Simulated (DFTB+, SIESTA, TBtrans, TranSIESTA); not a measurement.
# 1,8-octanediamine between two C chains: electron transport, part 2 of 4

A study of how the conductance of 1,8-octanediamine between two C chains changes with the level of theory. The current runs along the third cell vector; the first and last atoms are layers of the leads.

SIESTA 5.4.2, TranSIESTA 5.4.2, TBtrans 5.4.2, DFTB+ 25.1 with libNEGF and DFTB+ 25.1; PBE, numerical atomic orbitals (DZP), PseudoDojo norm-conserving files converted to PSML; other levels are named step by step (the session's first sound run).

So far. Step 2 (One principal layer of the lead): SIESTA lists orbital radii in bohr. The longest on the lead's atoms, 5.44 bohr, is 2.88 Å, so two such orbitals overlap up to 5.75 Å; the nearest atoms of layers two apart are 8.96 Å apart. The projectors of the pseudopotentials let the Hamiltonian reach a little farther than the overlap.

## Step 3: Self-consistent junction, 0 V, case PBE, DZP

This step: PBE, numerical atomic orbitals (DZP), PseudoDojo norm-conserving files converted to PSML; open system by non-equilibrium Green functions (TranSIESTA 5.4.2).

Now the junction itself. A periodic cycle gives a start, then the density is found from Green functions with open boundaries, summed on a complex contour that starts below the deepest valence shell.

The input, DEV.fdf:

```
SystemLabel DEV
NumberOfAtoms 46
NumberOfSpecies 3
%block ChemicalSpeciesLabel
  1 6 C
  2 1 H
  3 7 N
%endblock ChemicalSpeciesLabel
LatticeConstant 1.0 Ang
%block LatticeVectors
  11.546740 0.000000 0.000000
  0.000000 10.531565 0.000000
  0.000000 0.000000 31.682234
%endblock LatticeVectors
AtomicCoordinatesFormat Ang
%block AtomicCoordinatesAndAtomicSpecies
  5.773370 5.265783 0.640000 1
  5.773370 5.265783 1.920000 1
  5.773370 5.265783 3.200000 1
  5.773370 5.265783 4.480000 1
  5.773370 5.265783 5.760000 1
  5.773370 5.265783 7.040000 1
  5.773370 5.265783 8.320000 1
  5.773370 5.265783 9.600000 1
  4.133329 5.514119 10.111579 2
  5.106319 6.808426 10.302551 2
  4.964891 5.843937 10.600100 3
  3.589969 3.987494 11.928417 2
  4.733569 5.811957 12.040466 1
  5.298780 3.734746 12.269277 2
  3.891802 6.467901 12.287479 2
  4.442501 4.382441 12.496191 1
  5.623424 6.203731 12.542006 2
  4.104979 4.279095 13.986961 1
  3.785479 3.250000 14.193547 2
  3.250000 4.926764 14.216217 2
  6.149570 4.016872 14.636005 2
  5.565402 5.678225 14.763414 2
  5.280016 4.629606 14.902559 1
  4.923607 4.400167 16.373185 1
  4.642268 3.350850 16.524037 2
  4.051856 5.010425 16.638991 2
  6.966861 4.142072 17.025184 2
  6.377301 5.801851 17.140590 2
  6.095373 4.752628 17.291191 1
  5.739127 4.523974 18.761637 1
  5.455188 3.474262 18.909168 2
  4.866151 5.134484 19.025235 2
  7.783663 4.261913 19.427980 2
  7.193546 5.926535 19.537834 2
  6.911556 4.877167 19.675184 1
  6.548309 4.661925 21.070836 3
  6.312583 3.681104 21.216851 2
  7.355566 4.852476 21.663080 2
  5.773370 5.265783 22.082234 1
  5.773370 5.265783 23.362234 1
  5.773370 5.265783 24.642234 1
  5.773370 5.265783 25.922234 1
  5.773370 5.265783 27.202234 1
  5.773370 5.265783 28.482234 1
  5.773370 5.265783 29.762234 1
  5.773370 5.265783 31.042234 1
%endblock AtomicCoordinatesAndAtomicSpecies
XC.Functional GGA
XC.Authors PBE
PAO.BasisSize DZP
PAO.EnergyShift 0.01 Ry
PAO.SplitNorm 0.15
Mesh.Cutoff 300 Ry
ElectronicTemperature 300 K
Spin non-polarized
MaxSCFIterations 200
SCF.MustConverge true
SCF.DM.Tolerance 0.002
SCF.H.Tolerance 0.03 eV
TS.SCF.DM.Tolerance 0.0001
TS.SCF.H.Tolerance 2.205e-04 Ry
SCF.Mixer.Method Pulay
SCF.Mixer.Weight 0.1
SCF.Mixer.History 10
WriteMullikenPop 1
%block kgrid.MonkhorstPack
  1 0 0 0.0
  0 1 0 0.0
  0 0 5 0.0
%endblock kgrid.MonkhorstPack
%block TS.Elecs
  Left
  Right
%endblock TS.Elecs
%block TS.Elec.Left
  HS ELEC.TSHS
  chemical-potential Left
  semi-inf-direction -A3
  electrode-position 1
  bulk true
  Eta 0.0001 eV
  Out-of-core true
  tbt.Out-of-core false
%endblock TS.Elec.Left
%block TS.Elec.Right
  HS ELEC.TSHS
  chemical-potential Right
  semi-inf-direction +A3
  electrode-position end -1
  bulk true
  Eta 0.0001 eV
  Out-of-core true
  tbt.Out-of-core false
%endblock TS.Elec.Right
%block TS.ChemPots
  Left
  Right
%endblock TS.ChemPots
%block TS.ChemPot.Left
  mu V/2
  contour.eq
    begin
      C-Left
      T-Left
    end
%endblock TS.ChemPot.Left
%block TS.Contour.C-Left
  part circle
  from -40.0 eV + V/2 to -10 kT + V/2
  points 25
  method g-legendre
%endblock TS.Contour.C-Left
%block TS.Contour.T-Left
  part tail
  from prev to inf
  points 10
  method g-fermi
%endblock TS.Contour.T-Left
%block TS.ChemPot.Right
  mu -V/2
  contour.eq
    begin
      C-Right
      T-Right
    end
%endblock TS.ChemPot.Right
%block TS.Contour.C-Right
  part circle
  from -40.0 eV - V/2 to -10 kT - V/2
  points 25
  method g-legendre
%endblock TS.Contour.C-Right
%block TS.Contour.T-Right
  part tail
  from prev to inf
  points 10
  method g-fermi
%endblock TS.Contour.T-Right
TS.Elecs.Neglect.Principal true
TS.Contours.Eq.Pole 2.5 eV
%block TS.Contours.nEq
  neq
%endblock TS.Contours.nEq
%block TS.Contour.nEq.neq
  part line
  from -|V|/2 - 5 kT to |V|/2 + 5 kT
  delta 0.02 eV
  method mid-rule
%endblock TS.Contour.nEq.neq
Diag.ParallelOverK true
SaveElectrostaticPotential true
DM.UseSaveDM true
SolutionMethod transiesta
TS.Voltage 0 eV
TS.SCF.dQ.Converge false
TS.Contours.nEq.Eta 0.005 eV
```

Launch:

```bash
$ OMP_NUM_THREADS=1 siesta DEV.fdf > dzp.scf0.out
```

The program printed:

```text
[set-up: chosen lines alone; mixer, timer, moment and ruler lines and repeats of a warning are left out throughout]
                           *  WELCOME TO SIESTA  *
reinit: Reading from file DEV.fdf
reinit: System Label: DEV
# WARNING: This information might be incomplete!
siesta: System type = chain
initatomlists: Number of atoms, orbitals, and projectors:     46   438   308
redata: Spin configuration                          = none
redata: Mesh Cutoff                                 =   300.0000 Ry
redata: Max. number of SCF Iter                     =      200
Total number of electrons:   126.000000
siesta: k-grid: Number of k-points = 3
ts: Voltage                                         =    0.0000 Volts
ts: Electronic temperature                          =  300.000000 K
ts: Solution method                                 =    BTD
ts:           >> Electrodes <<
ts: >> Left
ts:   Semi-infinite direction for electrode         = negative wrt. E3
ts:   Chemical shift                                =    0.000000 eV
ts:   Electronic temperature                        =  300.000000 K
ts:   Bulk H, S in electrode region                 =    T
ts: >> Right
ts:   Semi-infinite direction for electrode         = positive wrt. E3
ts:   Chemical shift                                =    0.000000 eV
ts:   Electronic temperature                        =  300.000000 K
ts:   Bulk H, S in electrode region                 =    T
ts:            >> Residual contour <<
ts:    Number of poles                              =   16
ts:          >> Equilibrium contour <<
 Left principal cell is perfect!
 Right principal cell is perfect!
Attempting to read DM, EDM from TSDE file... Failed...
Attempting to read DM from file... Failed...
transiesta: Initialization run using siesta
InitMesh: MESH = 128 x 120 x 360 = 5529600
InitMesh: Mesh cutoff (required, used) =   300.000   339.628 Ry
[...]
iscf     Eharris(eV)        E_KS(eV)     FreeEng(eV)     dDmax    Ef(eV) dHmax(eV)
   scf:    1    -4767.846545    -4769.664988    -4769.667633  1.938615 -5.563969 11.893548
   scf:    2    -4783.897721    -4778.970348    -4778.970894  0.146375 -5.505578  5.312488
   scf:    3    -4783.603492    -4781.441706    -4781.442116  0.074067 -5.214295  4.207599
   scf:    4    -4786.404745    -4784.553045    -4784.553379  0.186861 -4.363378  1.616500
   scf:    5    -4785.001995    -4784.855192    -4784.855706  0.037580 -4.129473  0.503259
   scf:    6    -4784.870648    -4784.886346    -4784.886815  0.035190 -4.039364  0.687436
   scf:    7    -4784.929989    -4784.913152    -4784.913698  0.008417 -4.041619  0.284694
   scf:    8    -4784.919272    -4784.917590    -4784.918188  0.005765 -4.049434  0.075501
   scf:    9    -4784.918482    -4784.919157    -4784.919751  0.006456 -4.039810  0.153007
   scf:   10    -4784.921679    -4784.920527    -4784.921145  0.002093 -4.045123  0.079506
   scf:   11    -4784.921160    -4784.921073    -4784.921717  0.002755 -4.050042  0.021814
   scf:   12    -4784.921218    -4784.921150    -4784.921802  0.000854 -4.053014  0.015931
SCF Convergence by DM+H criterion
max |DM_out - DM_in|         :     0.0008544086
max |H_out - H_in|      (eV) :     0.0159305126
SCF cycle converged after 12 iterations
[...]
*  WELCOME TO TRANSIESTA  *
[...]
transiesta: Charge distribution, target =    126.00000
Total charge                  [Q]  :    126.00000
Device                        [D]  :     75.92086
Left                          [E1] :    22.61646
Left                 / device [C1] :     1.60446
Right                         [E2] :    22.61712
Right                / device [C2] :     1.60836
Other                         [O]  :      1.63274
Excess charge                [dQ]  : -2.27374E-13
ts-q:         D        E1        C1        E2        C2         dQ
ts-q:    76.736    22.616     1.654    22.617     1.654  0.909E+00
[...]
iscf     Eharris(eV)        E_KS(eV)     FreeEng(eV)     dDmax    Ef(eV) dHmax(eV)
ts-scf:    1    -6042.818552    -6032.073068    -6032.073068  0.577321 -4.053014  5.917611
ts-q:    75.661    22.616     1.319    22.617     1.322 -0.831E+00
ts-scf:    2    -5973.523842    -6007.804987    -6007.804987  0.659685 -4.053014  5.357213
ts-q:    76.146    22.616     1.607    22.617     1.606  0.225E+00
ts-scf:    3    -6040.371523    -6024.626605    -6024.626605  0.351739 -4.053014  1.369820
ts-q:    75.772    22.616     1.505    22.617     1.518 -0.339E+00
ts-scf:    4    -6005.128293    -6015.761682    -6015.761682  0.256824 -4.053014  2.721970
ts-q:    75.934    22.616     1.580    22.617     1.577 -0.430E-01
ts-scf:    5    -6025.429994    -6020.495857    -6020.495857  0.101561 -4.053014  0.729861
ts-q:    76.081    22.616     1.619    22.617     1.620  0.187E+00
ts-scf:    6    -6027.303364    -6023.808489    -6023.808489  0.099779 -4.053014  0.916012
ts-q:    75.814    22.616     1.547    22.617     1.552 -0.220E+00
ts-scf:    7    -6010.339299    -6017.594715    -6017.594715  0.180452 -4.053014  1.841777
ts-q:    75.923    22.616     1.587    22.617     1.590 -0.346E-01
ts-scf:    8    -6023.570692    -6020.493331    -6020.493331  0.057745 -4.053014  0.609016
ts-q:    75.932    22.616     1.587    22.617     1.589 -0.263E-01
ts-scf:    9    -6020.732098    -6020.606907    -6020.606907  0.005693 -4.053014  0.536000
ts-q:    75.989    22.616     1.600    22.617     1.602  0.567E-01
ts-scf:   10    -6023.138449    -6021.823019    -6021.823019  0.034816 -4.053014  0.033017
ts-q:    75.991    22.616     1.603    22.617     1.605  0.651E-01
ts-scf:   11    -6022.128645    -6021.970021    -6021.970021  0.003812 -4.053014  0.074364
ts-q:    75.980    22.616     1.601    22.617     1.603  0.514E-01
ts-scf:   12    -6021.572347    -6021.781091    -6021.781091  0.006295 -4.053014  0.017684
ts-q:    75.981    22.616     1.602    22.617     1.603  0.526E-01
ts-scf:   13    -6021.815293    -6021.797332    -6021.797332  0.000597 -4.053014  0.009755
ts-q:    75.982    22.616     1.601    22.617     1.603  0.531E-01
ts-scf:   14    -6021.801420    -6021.799044    -6021.799044  0.000548 -4.053014  0.004068
ts-q:    75.983    22.616     1.601    22.617     1.603  0.542E-01
ts-scf:   15    -6021.832256    -6021.814858    -6021.814858  0.000503 -4.053014  0.003469
ts-q:    75.983    22.616     1.601    22.617     1.603  0.538E-01
ts-scf:   16    -6021.802974    -6021.809207    -6021.809207  0.000184 -4.053014  0.000663
ts-q:    75.983    22.616     1.601    22.617     1.603  0.536E-01
ts-scf:   17    -6021.803259    -6021.806370    -6021.806370  0.000088 -4.053014  0.000658
SCF Convergence by DM+H criterion
max |DM_out - DM_in|         :     0.0000876821
max |H_out - H_in|      (eV) :     0.0006579706
     Q(TS) - Q(dev)          :     0.0536337261
SCF cycle converged after 17 iterations
[...]
siesta: E_KS(eV) =            -4786.6540
[...]
Max    4.047935    constrained
[...]
Max    4.047935    constrained
[...]
transiesta: Charge distribution, target =    126.00000
Total charge                  [Q]  :    126.05363
Device                        [D]  :     75.98275
Left                          [E1] :    22.61646
Left                 / device [C1] :     1.60134
Right                         [E2] :    22.61712
Right                / device [C2] :     1.60322
Other                         [O]  :      1.63274
Excess charge                [dQ]  :  5.36337E-02
[...]
siesta: Final energy (eV):
siesta:  Band Struct. =   -1790.384463
siesta:       Kinetic =    3360.441867
siesta:       Hartree =    8765.315961
siesta:         Edftu =       0.000000
siesta:       Eso     =       0.000000
siesta:    Ext. field =       0.000000
siesta:         Exch. =   -1604.538900
siesta:         Corr. =    -144.349081
siesta:     Bulk bias =       0.000000
siesta:   Exch.-corr. =   -1748.887982
siesta:  Ion-electron =  -20731.384264
siesta:       Ion-ion =    5567.860369
siesta:       Ekinion =       0.000000
siesta: D3 dispersion =       0.000000
siesta:         Total =   -4786.654049
ts:         E-dN  =       0.000000
ts:     Band Stru =   -1220.354681
ts:       Kinetic =    2062.443764
ts:      Ion-elec =  -20668.538482
ts:         Total =   -6021.806370
siesta:         Fermi =      -4.053014
[...]
WARNING: BASIS_ENTHALPY and BASIS_HARRIS_ENTHALPY files are deprecated. They will be removed in future releases.
[...]
dhscf: Vacuum level (max, mean) =    0.078512   -1.390987 eV
[...]
InitMesh               1       0.047       0.047     0.03
[...]
Job completed
Job completed
```

The job ended after 2.9 min (1 MPI rank of Intel Xeon Platinum 8559C (Emerald Rapids), shared host; peak memory 0.97 GiB).

Numbers from this step:

- orbitals: 438
- excess charge of the open region: 0.0536 e

The open region is not held to a fixed charge; it ends 0.054 electron over neutrality, which can shift levels. The largest force on an atom between the electrode layers and over 3 Å from them is 3.6 eV/Å, so this geometry lies far from its minimum at this level.

## Step 4: Transmission at zero bias, case PBE, DZP

This step: PBE, numerical atomic orbitals (DZP), PseudoDojo norm-conserving files converted to PSML; open system by non-equilibrium Green functions (TBtrans 5.4.2).

T(E) comes from the Green function of the saved Hamiltonian with both leads attached, energy by energy.

The input, TBT.fdf:

```
TS.Voltage 0 eV
%block TBT.k
  1 0 0 0.0
  0 1 0 0.0
  0 0 1 0.0
%endblock TBT.k
%block TBT.Contour.line
  from -2.0125 eV to 2.0125 eV
  delta 0.025 eV
  method mid-rule
%endblock TBT.Contour.line
TBT.T.Bulk true
TBT.DOS.Gf true
TBT.T.Eig 3
TBT.Elecs.Eta 0.0001 eV
TBT.DOS.A true
TBT.Current.Orb true
%include DEV.fdf
```

Launch:

```bash
$ OMP_NUM_THREADS=1 tbtrans TBT.fdf > dzp.tbt0.out
```

The program printed:

```text
[set-up: chosen lines alone; mixer, timer, moment and ruler lines and repeats of a warning are left out throughout]
                           *  WELCOME TO TBtrans  *
reinit: Reading from file TBT.fdf
reinit: System Label: DEV
tbt: Number of transport k-points = 1
tbt: Electronic temperature (reference)             =  300.0000 K
tbt: No applied bias
tbt:           >> Electrodes <<
tbt: >> Left
tbt:   Chemical shift                               =    0.000000 eV
tbt:   Electronic temperature                       =  300.000000 K
tbt:   Electrode self-energy imaginary Eta          =  0.1000E-03 eV
tbt: >> Right
tbt:   Chemical shift                               =    0.000000 eV
tbt:   Electronic temperature                       =  300.000000 K
tbt:   Electrode self-energy imaginary Eta          =  0.1000E-03 eV
ts:              >> TBtrans contour <<
 Left principal cell is perfect!
 Right principal cell is perfect!
Region (34): [A]-device
  [ 7 -- 40 ]
  [ 1 -- 6 ]
  [ 41 -- 46 ]
Region (4): [TRI] device region
tbt: [memory] sum of electrode and sparse: 3.278 MB
tbt: Estimated file size of DEV.TBT.nc: 28.820 MB
[...]
Currents (ensure entire Fermi function window):
Left -> Right, V [V] / I [A]:  0.00000     V /  0.00000     A
Left -> Right, V [V] / P [W]:  0.00000     V /  0.00000     W
```

Wall time 11 s (1 MPI rank); peak memory 0.21 GiB.

Numbers from this step:

- transmission at the Fermi level: 2.44e-6
- open channels of the lead: 2.000
- conductance: 2.43e-6 G₀
- thermopower: 2.799 μV/K

One spin. The transmission by energy, zero at the Fermi level:

| energy (eV) | transmission |
| --- | --- |
| -2.000 | 7.8e-7 |
| -1.500 | 1.1e-6 |
| -1.000 | 1.8e-6 |
| -0.500 | 2.4e-6 |
| 0.000 | 2.4e-6 |
| 0.500 | 1.6e-6 |
| 1.000 | 8.7e-6 |
| 1.500 | 2.0e-4 |
| 2.000 | 0.00280 |

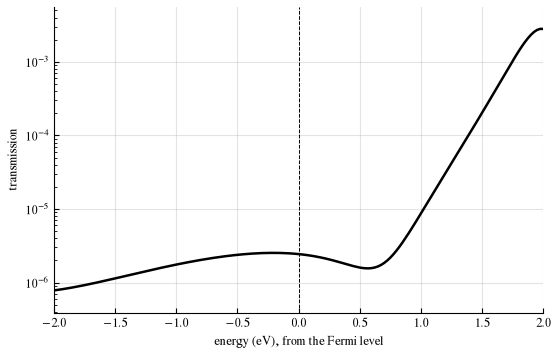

Transmission against energy.

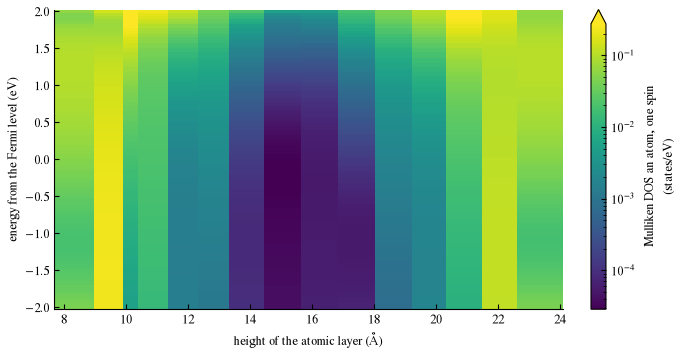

Mulliken DOS an atom, one spin over height of the atomic layer and energy from the Fermi level.

One spin. The open channels of the lead stays at 2.00 for energy from -2 to 2 eV.

One spin; device region. The density of states, device by energy, zero at the Fermi level; read off at these points:

| energy (eV) | density of states, device (states/eV) |
| --- | --- |
| -2.00 | 0.606 |
| -1.75 | 0.590 |
| -1.50 | 0.580 |
| -1.25 | 0.577 |
| -1.00 | 0.580 |
| -0.75 | 0.588 |
| -0.50 | 0.601 |
| -0.25 | 0.619 |
| 0.00 | 0.641 |
| 0.25 | 0.668 |
| 0.50 | 0.702 |
| 0.75 | 0.748 |
| 1.00 | 0.817 |
| 1.25 | 0.939 |
| 1.50 | 1.20 |
| 1.75 | 1.89 |
| 2.00 | 3.50 |

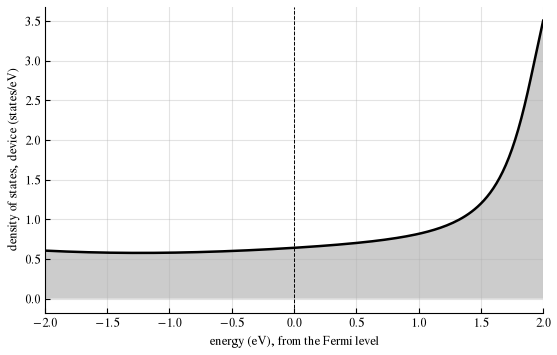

Density of states, device against energy.

Table of eigenchannel transmission by energy, zero at the Fermi level:

| energy (eV) | channel 1 | channel 2 |
| --- | --- | --- |
| -2.000 | 7.6e-7 | 2.5e-8 |
| -1.500 | 1.1e-6 | 7.7e-9 |
| -1.000 | 1.8e-6 | 6.3e-10 |
| -0.500 | 2.4e-6 | 8.0e-10 |
| 0.000 | 2.4e-6 | 3.1e-9 |
| 0.500 | 1.6e-6 | 3.1e-8 |
| 1.000 | 7.4e-6 | 1.2e-6 |
| 1.500 | 2.0e-4 | 4.4e-6 |
| 2.000 | 0.00276 | 4.2e-5 |

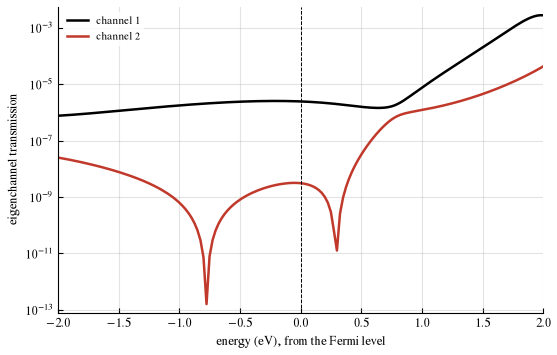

Eigenchannel transmission against energy.

The conductance is 2.4e-6 G0. At the Fermi level one eigenchannel carries it, with T = 2.4e-6. The thermopower is positive, since T(E) falls through the Fermi level. By hand: With G0 = 2e²/h = 77.48 µS, G = 2.4e-6 × 77.48 µS = 1.9e-4 µS, a resistance of 5.30 GΩ. Mott's formula S = −(π²k²T/3e) d ln T/dE has the factor 7.33 µV/K × eV at 300 K; T(−0.05 eV) = 2.48e-6 and T(+0.05 eV) = 2.39e-6 give a slope of -0.382 per eV and S ≈ 2.80 µV/K, against 2.80 from the full integral.

## Step 5: Self-consistent junction, 0 V, case basis SZP

This step: PBE, numerical atomic orbitals (SZP), PseudoDojo norm-conserving files converted to PSML; open system by non-equilibrium Green functions (TranSIESTA 5.4.2).

Changed here: basis SZP. A smaller basis is cheaper as a rule and a larger one more complete; the conductance shows what that is worth. The electrode was run again at this level first.

DEV.fdf: that of step 3 with these lines changed.

```diff
@@ -65,3 +65,3 @@
 XC.Authors PBE
-PAO.BasisSize DZP
+PAO.BasisSize SZP
 PAO.EnergyShift 0.01 Ry
```

Launch:

```bash
$ OMP_NUM_THREADS=1 siesta DEV.fdf > szp.scf0.out
```

The program printed:

```text
[...]
initatomlists: Number of atoms, orbitals, and projectors:     46   314   308
siesta: k-grid: Number of k-points = 3
ts: Voltage                                         =    0.0000 Volts
Attempting to read DM, EDM from TSDE file... Failed...
Attempting to read DM from file... Failed...
InitMesh: MESH = 128 x 120 x 360 = 5529600
[...]
iscf     Eharris(eV)        E_KS(eV)     FreeEng(eV)     dDmax    Ef(eV) dHmax(eV)
[...]
ts-scf:    8    -5913.965365    -5913.942116    -5913.942116  0.000330 -6.037102  0.009436
[...]
ts-q:    76.209    23.171     1.166    23.170     1.165  0.422E-01
ts-scf:   11    -5913.921376    -5913.926223    -5913.926223  0.000056 -6.037102  0.002888
[...]
SCF Convergence by DM+H criterion
max |DM_out - DM_in|         :     0.0000562076
max |H_out - H_in|      (eV) :     0.0028882389
     Q(TS) - Q(dev)          :     0.0422276979
SCF cycle converged after 11 iterations
Total charge                  [Q]  :    126.04223
Excess charge                [dQ]  :  4.22277E-02
siesta:         Total =   -4752.241306
siesta:         Fermi =      -6.037102
dhscf: Vacuum level (max, mean) =    0.220022   -1.764963 eV
Job completed
```

Elapsed: 2.3 min, on 1 MPI rank; peak memory 0.93 GiB.

Numbers from this step:

* orbitals: 314
* excess charge of the open region: 0.0422 e

The open region is not held to a fixed charge; it ends 0.042 electron over neutrality, which can shift levels. The largest force on an atom between the electrode layers and over 3 Å from them is 3.2 eV/Å, so this geometry lies far from its minimum at this level.

(Continued in part 3 of 4.)

[Logs are printed without paths, hosts, clocks, repeated set-up lines and the standing remarks that a program may print on its own settings, such as how far it seeks lower states.]

[Hosts, paths, dates, database ids (printed as entryN), source tags and the programs' standing remarks are cut or masked in the printed files.]

[The hand estimate by Mott's formula is printed only where it lies within 25 % of the full integral.]
